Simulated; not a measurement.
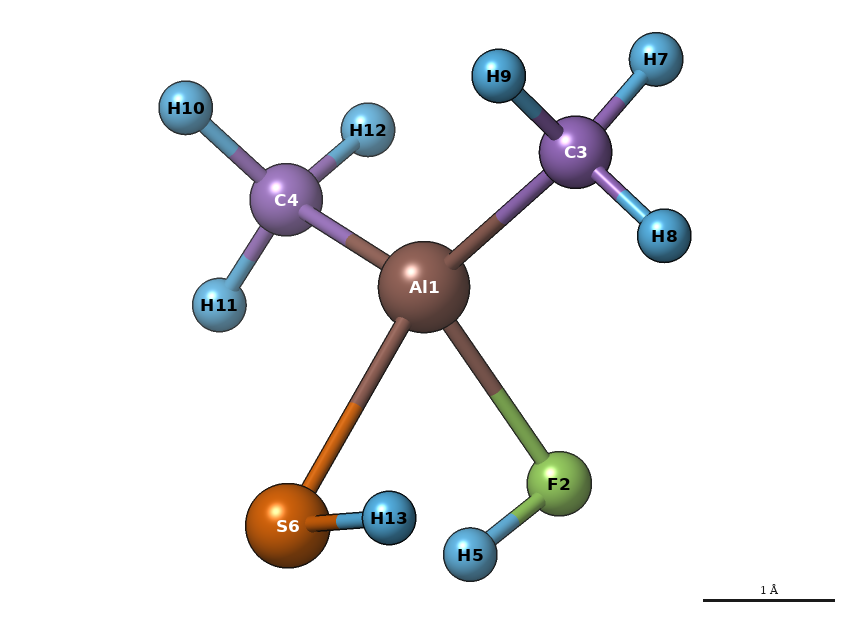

Orthographic view with a scale bar. The computed structure is the end point of a PBE0-D4/def2-TZVP saddle-point search.

Reconstruct the coordinates (Å) as seen: x to the right, y up, z towards the viewer, origin at the mean of the atomic positions.

```xyz
13
C2H8AlFS
Al  -0.04  -0.06  -0.08
F    0.99  -1.56  -0.75
C    1.11   0.97   1.10
C   -1.10   0.61  -1.57
H    0.31  -2.10  -0.13
S   -1.08  -1.88   0.97
H    1.73   1.68   0.54
H    1.79   0.33   1.67
H    0.53   1.56   1.82
H   -1.86   1.31  -1.23
H   -1.61  -0.19  -2.11
H   -0.47   1.14  -2.30
H   -0.31  -1.82   2.07
```

The run behind this (13 atoms in its input) took 12 s on 8 threads of Arm Neoverse V1. The host was shared, and the program was a development build.
